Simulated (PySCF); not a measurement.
# NMR shielding calculation, with input and output: CH10Cl3FOSi5

The run: NMR shielding calculation of CH10Cl3FOSi5. Method and program: GIAO WP04/6-31G* NMR shielding, non-relativistic, gas phase (PySCF 2.14.0).

The geometry comes from this level: GFN2-xTB. Figures and captions count atoms from 1; the log counts them from 0 in places.

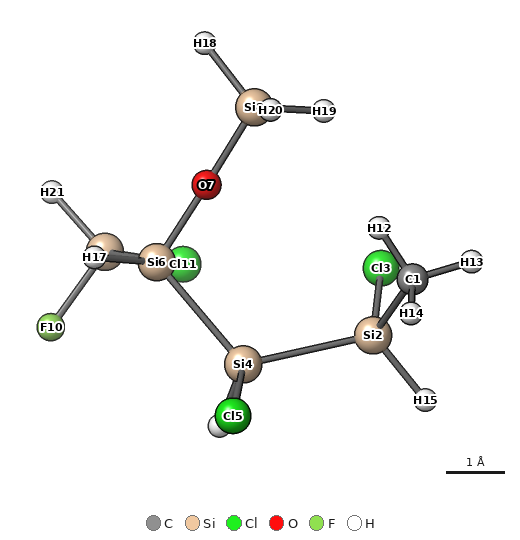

*The input geometry (ball-and-stick view, seen at a tilt; atoms are numbered from 1 in the order of the input).*

Bond lengths as drawn: Cl–Si 2.02 to 2.05 Å, C–H 1.09 Å, C–Si 1.90 Å, F–Si 1.62 Å, H–Si 1.46 to 1.48 Å, O–Si 1.62 to 1.63 Å and Si–Si 2.31 to 2.35 Å.

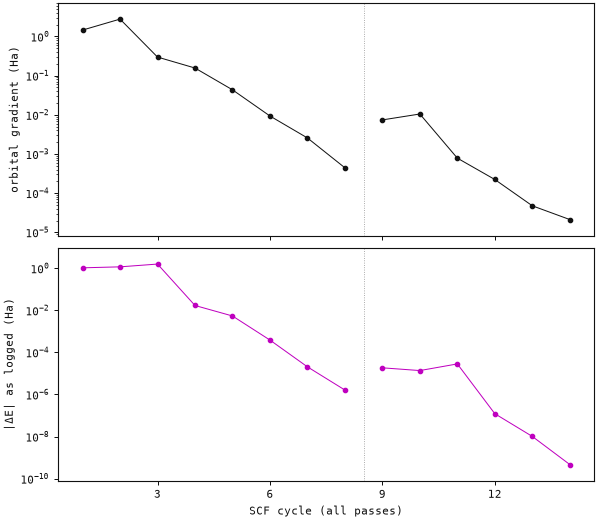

*Convergence of the self-consistent field: orbital gradient and size of the energy change against the SCF cycle. The dotted line marks the change from a coarse to the final integration grid.*

The first 8 cycles use a coarse grid, the final grid takes over at cycle 9, and the field converges after 14 cycles in all.

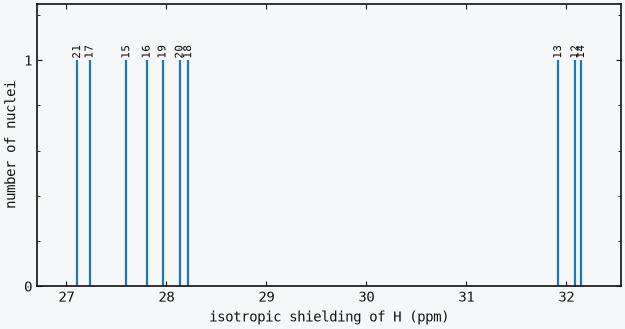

*Isotropic shieldings of the hydrogen nuclei in this fixed geometry, labelled by atom number; shielding grows to the right, so chemical shift grows to the left.*

The least shielded is H21 (27.1 ppm), the most shielded H14 (32.1 ppm).

The input that produced these results follows, with the program's output.

### Input file
```
{"job": {"xc": "WP04", "basis": "6-31G*", "kind": "nmr", "pop": false}, "charge": 0, "multiplicity": 1}
C      2.280309    -1.907210    -0.740536
Si     2.368305    -0.033028    -0.415480
Cl     2.185041     0.275770     1.588319
Si     0.593536     1.088337    -1.454703
Cl     0.586750     0.515013    -3.419581
Si    -1.520033     0.845232    -0.452663
O     -1.441546    -0.535159     0.402725
Si    -1.407187    -1.948052     1.199289
Si    -2.071672     2.524515     1.030832
F     -2.252681     3.826196     0.079836
Cl    -0.561640     3.012387     2.281247
H      1.320401    -2.312335    -0.428879
H      3.053355    -2.449918    -0.202762
H      2.400778    -2.124658    -1.797472
H      3.730756     0.412345    -0.750680
H      0.881152     2.534266    -1.541881
H     -2.655923     0.628077    -1.372688
H     -2.635656    -2.011792     1.986655
H     -0.203221    -1.920890     2.021718
H     -1.358183    -2.986813     0.170247
H     -3.301562     2.584658     1.815984
```

The first line tells a small driver script what to run in PySCF; the rest is the geometry in Å.

Launch command:
```bash
OMP_NUM_THREADS=1 python <driver script> task.json out
```

### The program's output
```
coarse grid: 22456 points
cycle   1  E = -3080.1213049695  dE =  1.050e+00  |g| = 1.459e+00  |ddm| = 4.571e+00
cycle   2  E = -3078.9522578787  dE =  1.169e+00  |g| = 2.781e+00  |ddm| = 4.382e+00
cycle   3  E = -3080.5358997781  dE = -1.584e+00  |g| = 2.982e-01  |ddm| = 3.448e+00
cycle   4  E = -3080.5529092567  dE = -1.701e-02  |g| = 1.567e-01  |ddm| = 5.201e-01
cycle   5  E = -3080.5583040272  dE = -5.395e-03  |g| = 4.353e-02  |ddm| = 1.800e-01
cycle   6  E = -3080.5586906951  dE = -3.867e-04  |g| = 9.332e-03  |ddm| = 4.912e-02
cycle   7  E = -3080.5587113160  dE = -2.062e-05  |g| = 2.568e-03  |ddm| = 1.392e-02
cycle   8  E = -3080.5587129450  dE = -1.629e-06  |g| = 4.440e-04  |ddm| = 3.312e-03
final grid: 182608 points
cycle   9  E = -3080.3603148547  dE = -1.853e-05  |g| = 7.418e-03  |ddm| = 3.237e-02
cycle  10  E = -3080.3603011342  dE =  1.372e-05  |g| = 1.050e-02  |ddm| = 1.858e-02
cycle  11  E = -3080.3603295194  dE = -2.839e-05  |g| = 7.837e-04  |ddm| = 1.082e-02
cycle  12  E = -3080.3603296416  dE = -1.221e-07  |g| = 2.233e-04  |ddm| = 9.513e-04
cycle  13  E = -3080.3603296517  dE = -1.016e-08  |g| = 4.759e-05  |ddm| = 2.564e-04
cycle  14  E = -3080.3603296522  dE = -4.693e-10  |g| = 2.120e-05  |ddm| = 7.537e-05
converged SCF energy = -3080.3603296522

GIAO shielding tensors (ppm)
atom      isotropic    diamagn.    paramagn.     s11        s22        s33       span
  0 C      183.044     254.231     -71.186    175.297    183.854    189.982     14.685
  1 Si     399.748     882.333    -482.585    354.665    411.706    432.873     78.208
  2 Cl     996.212    1155.203    -158.991    967.836   1002.866   1017.934     50.097
  3 Si     410.885     883.462    -472.577    358.817    404.463    469.375    110.558
  4 Cl    1043.782    1151.410    -107.628    989.762   1059.510   1082.072     92.310
  5 Si     406.544     883.300    -476.756    361.794    393.631    464.208    102.414
  6 O      337.300     403.016     -65.715    267.561    369.559    374.781    107.220
  7 Si     434.659     882.694    -448.035    406.743    412.177    485.056     78.312
  8 Si     387.081     876.569    -489.488    370.142    378.959    412.141     41.999
  9 F      357.633     466.320    -108.687    299.759    353.877    419.262    119.502
 10 Cl     907.959    1152.811    -244.852    753.873    963.682   1006.321    252.448
 11 H       32.092      35.925      -3.833     27.635     31.283     37.357      9.723
 12 H       31.920      29.861       2.059     27.876     29.256     38.627     10.751
 13 H       32.148      31.102       1.046     27.544     30.588     38.314     10.770
 14 H       27.600      29.263      -1.663     24.080     25.633     33.086      9.006
 15 H       27.804      31.251      -3.447     24.017     27.732     31.664      7.646
 16 H       27.233      30.437      -3.204     24.453     25.688     31.556      7.103
 17 H       28.219      30.523      -2.304     24.237     26.445     33.975      9.738
 18 H       27.962      34.224      -6.262     23.888     29.015     30.984      7.096
 19 H       28.133      32.225      -4.092     24.901     26.529     32.970      8.069
 20 H       27.108      27.664      -0.556     23.828     24.345     33.151      9.323
```

### Key numbers

- outcome: converged
- total energy: −3080.360330 hartree
- HOMO: −8.91 eV
- LUMO: −3.40 eV
- dipole moment: 3.20 D
- isotropic shielding, C: 183.0 ppm
- isotropic shielding, Si: 387.1 to 434.7 ppm
- isotropic shielding, Cl: 908.0 to 1043.8 ppm
- isotropic shielding, O: 337.3 ppm
- isotropic shielding, F: 357.6 ppm
- hardware: 1 CPU thread, shared host
- wall time: 52 s
- peak memory: 1.4 GiB

Hardware used: one thread of AMD EPYC 7B13. The machine was shared with other jobs.
